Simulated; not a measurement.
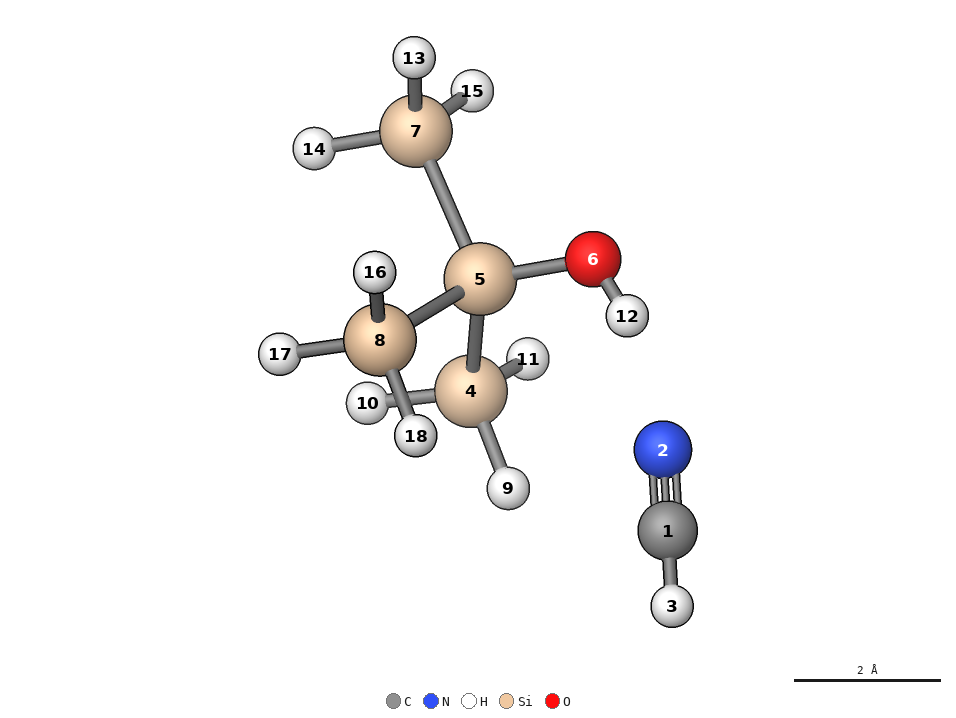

The computed structure is the end point of a PBE0-D4/def2-TZVP optimisation. No frequency run is at hand to confirm it as a minimum.

What are the angles N2–C1–H3, Si4–Si5–Si8, O6–Si5–Si7, Si4–Si5–O6, Si4–Si5–Si7, Si5–O6–H12, Si5–Si7–H14, Si5–Si7–H13, Si5–Si4–H11, Si5–Si4–H10, Si5–Si4–H9?

| angle | degrees |
| --- | --- |
| N2–C1–H3 | 180.0 |
| Si4–Si5–Si8 | 106.3 |
| O6–Si5–Si7 | 107.9 |
| Si4–Si5–O6 | 112.9 |
| Si4–Si5–Si7 | 108.4 |
| Si5–O6–H12 | 115.3 |
| Si5–Si7–H14 | 108.1 |
| Si5–Si7–H13 | 111.5 |
| Si5–Si4–H11 | 112.0 |
| Si5–Si4–H10 | 109.4 |
| Si5–Si4–H9 | 111.2 |

Time and hardware: the PBE0-D4/def2-TZVP relaxation behind this took 93 s of wall time on one NVIDIA H100 GPU, with 6 threads (processor not recorded). Shared GPU; development build.
